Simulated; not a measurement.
# States layer by layer in 1T-HfSSe monolayer

The density of states of 1T-HfSSe monolayer, projected onto the atoms of each layer (PBE-D3(BJ), 18 × 18 k-points in the plane). Symbols along the top name the layers, the dashed line is the valence edge. The brightest or darkest 1 % of values share one colour.

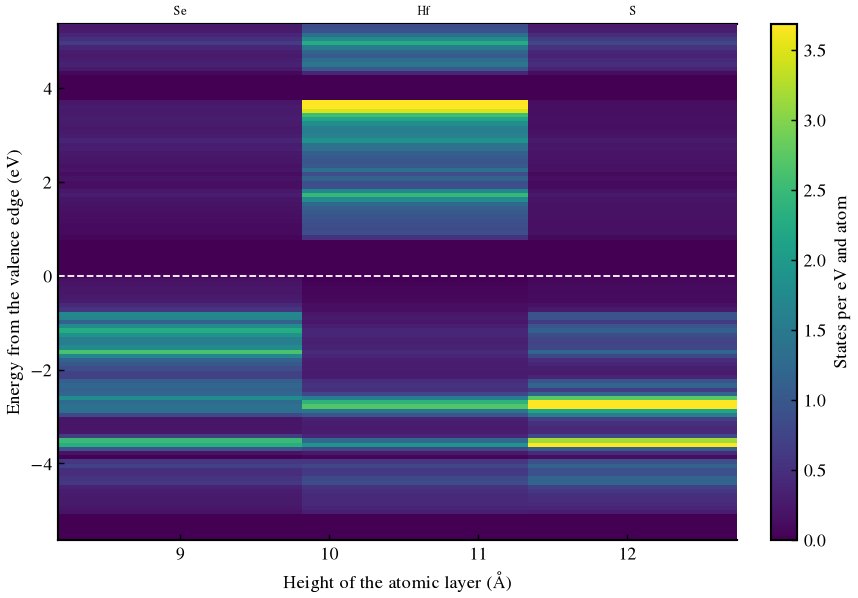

On this mesh of k-points the gap is 0.73 eV, and no layer has states in it. In the top 1 eV of the valence band the Se layer at 9.0 Å has the most states per atom (0.57 per eV), in the lowest 1 eV of the conduction band the Hf layer at 10.6 Å (1.05). Spin–orbit coupling is left out. The sheet is a model: the run doesn't tell whether it can be made.

Values given without a source come from calculations.

The run (SCF, bands and DOS, PBE-D3(BJ), HfSeS, 3 atoms, k-mesh 18×18×1, cutoff 420 eV) took 17 s on 2 threads of Intel Xeon Platinum 8375C at 2.90GHz (Ice Lake), shared host.
